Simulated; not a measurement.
# Ga2GeSe2: one candidate of a structure search, part 3 of 3

The task: take a trial cell of Ga2GeSe2 to zero force and stress.

DFT PBE, scalar-relativistic, plane waves, PAW.

### Step 4. Relaxation on the finer mesh

The end of the coarse run is made exact in the group found at a tolerance of 0.06 Å and reduced to its primitive cell.

Contents of input.yaml:

```yaml
crystal:
  lattice:
    - [5.3117892353, 0.0, 0.0]
    - [0.0, 5.3117892353, 0.0]
    - [0.0, 0.0, 7.3888855967]
  atoms:
    - { symbol: Ga, position: [0.0, 0.5, 0.0] }
    - { symbol: Ga, position: [0.5, 0.0, 0.0] }
    - { symbol: Ge, position: [0.5, 0.5, 0.0] }
    - { symbol: Se, position: [0.5, 0.5, 0.3266766039] }
    - { symbol: Se, position: [0.5, 0.5, 0.6733233961] }
basis:
  ecutwfc: 420
kpoints:
  mp_grid: { grid: [8, 8, 6] }
hamiltonian:
  xc: pbe
scf:
  occupations: { method: gaussian, width: 0.1 }
output:
  forces: true
  stress: true
  eigenvalues: true
  write_density: true
  write_potential: true
  elf: true
  volumetric_format: npy
relax:
  adjacent_minimum: "off"
  f_tol: 0.01
  max_steps: 80
  cell: { stress_tol: 0.05 }
```

Started as:

```
$ dft run input.yaml --threads 1 --pin off --max-ram 2048MiB --backend cpu --events-out ev --progress --plain --runs-dir out
```

The log of the run, shortened:

```text
Warning: RAYON_NUM_THREADS=1 ignored (pool sized by the plan → 1); use --threads N
[...]
Pseudopotentials: kind: paw
Pseudopotential: Ga, paw, valence charge 13, recommended cutoff 420 eV (normal), Ga.paw
Pseudopotential: Ge, paw, valence charge 14, recommended cutoff 420 eV (normal), Ge.paw
Pseudopotential: Se, paw, valence charge 16, recommended cutoff 420 eV (normal), Se.paw
Functional definition: PBE
[...]
Crystal: 5 atoms, lattice volume = 208.478 Å³
Basis set: ecut = 420 eV, 4097 PW (Γ), exchange–correlation on 72×72×100 points (8 copies of the dense FFT grid, shifted against one another)
[...]
WARN: The input density's exchange-correlation potential varies sharply where the density is thin. Do not read a vacuum level from v_tot or v_xc, or from such a field of the output density. On a cell that repeats whose density bears no net charge and no dipole along the vacuum's axis use [...]
--- Relaxed structure (3 steps of the walk, 3 accepted, 1 SCFs on fresh bases) ---
  F+E_penalty+E_count = -22796.98187145 eV   max|allowed force component| = 9.409e-3 eV/Å   (the final SCF, on the basis selected at the relaxed cell)
  cell:  # Å, volume = 208.1736 Å³
    - [5.282870281961931, -2.587929108051608e-34, 0.0]
    - [-2.587929108051608e-34, 5.282870281961931, 0.0]
    - [0.0, 0.0, 7.459089215796769]
  atoms:
    - { symbol: Ga, position: [-3.5761939843261715e-37, 0.5, 0.0] }
    - { symbol: Ga, position: [0.5, -1.664169477854716e-37, 0.0] }
    - { symbol: Ge, position: [0.5, 0.5, 0.0] }
    - { symbol: Se, position: [0.5, 0.5, 0.32645797567071966] }
    - { symbol: Se, position: [0.5, 0.5, 0.6735420243292805] }
```

Run time: 2.8 min. Hardware: 1 thread of Arm Neoverse V1, shared host; peak memory 0.7 GiB.

Relaxation path:

```
step  E - E(step 1) (eV/cell)  largest force component (eV/Å)  pressure (GPa)  volume (Å³)
   1                   0.0000                          0.0366            0.19       208.48
   2                  -0.0050                          0.0142            0.00       209.06
   3                  -0.0061                          0.0094           -0.02       208.17
   4                  -0.0061                          0.0094           -0.02       208.17
```

Step 1 is the start. Step 4 repeats the geometry before it on a plane-wave basis chosen anew for that cell, so its energy need not be comparable with the rows above.

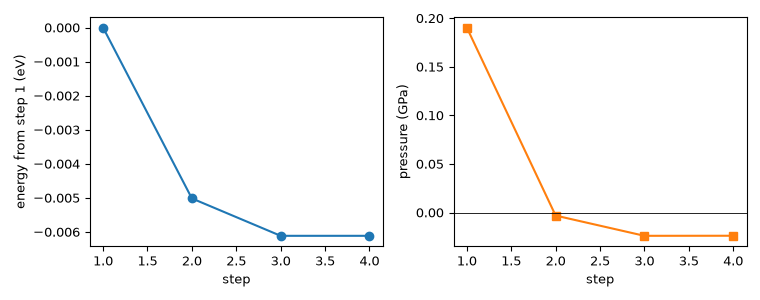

Energy and pressure along the relaxation.

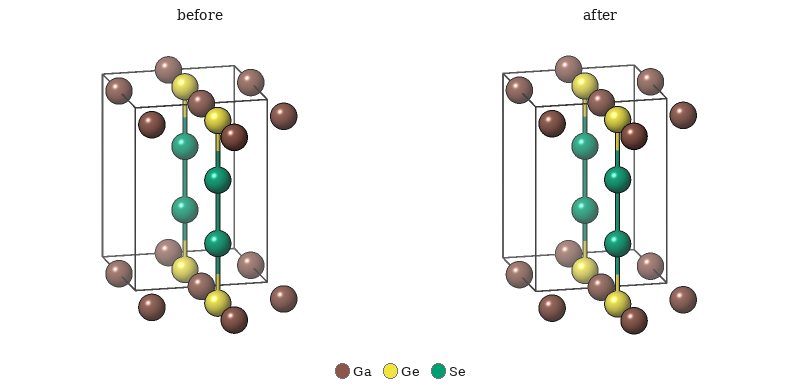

The structure before (left) and after (right) the relaxation, drawn at the same scale. The change is too small to see at this scale.

|  | before | after | change |
| --- | --- | --- | --- |
| a (Å) | 5.312 | 5.283 | -0.5 % |
| b (Å) | 5.312 | 5.283 | -0.5 % |
| c (Å) | 7.389 | 7.459 | +1.0 % |
| volume (Å³/atom) | 41.70 | 41.63 | -0.1 % |
| shortest distance (Å) | 2.414 | 2.435 | +0.9 % |
| space group (0.01 Å) | P4/mmm | P4/mmm | same |

Forces and stress were held to the start's 16 operations: a distortion of lower symmetry was not tested.

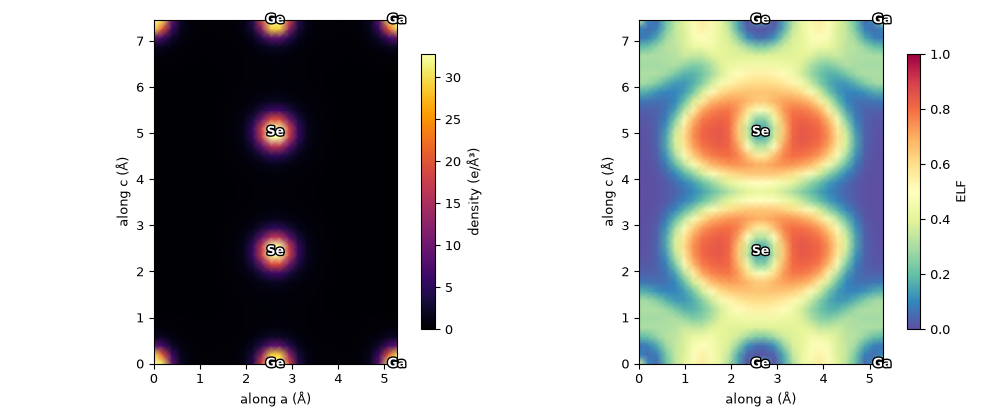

Density (left) and ELF (right) in a lattice plane of the grid's cell (edges 5.28 and 7.46 Å, at 0.500 of the third edge), which holds Ga and Ge and Se. Only atoms in the plane are labelled; the density scale stops at 32.76 e/Å³. Both are smooth fields of the valence electrons: close to the nuclei they are not physical.

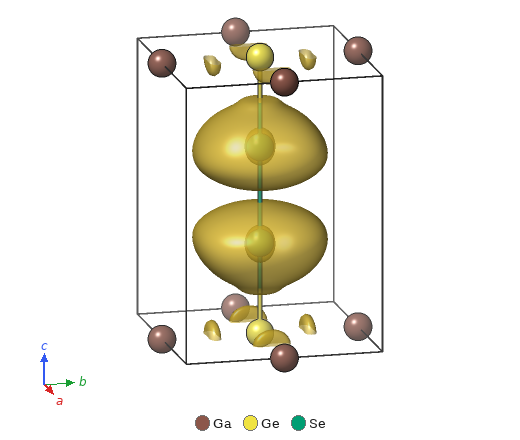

Surface of ELF = 0.50, drawn in one cell.

The highest ELF values outside the cores: 0.84 beside Se, off the lines to its neighbours, 0.9 Å from Se; 0.56 on the Ge–Ga line, 1.3 Å from Ge; 0.45 beside Ga, off the lines to its neighbours, 1.3 Å from Ga.

### Step 5. Results

What follows sums up all 3 parts. Changes of volume or cell count from the first structure of part 1.

```
                              quantity                                                                      value
symmetry at the end (tolerance 0.05 Å)                                               space group P4/mmm (No. 123)
                     conventional cell  a = 5.283 Å, b = 5.283 Å, c = 7.459 Å, α = 90.00°, β = 90.00°, γ = 90.00°
                                volume                                                              41.63 Å³/atom
              energy over the elements                                                              +0.44 eV/atom
                       gap on the mesh                                                               none (metal)
```

What this shows: The space group P4/mmm (No. 123) is kept, and the volume per atom grows by 71.0 % from the first guess. The formation energy is positive, so the separate elements lie lower. No finished test with a distortion of lower symmetry is shown, so the end may be a saddle point.
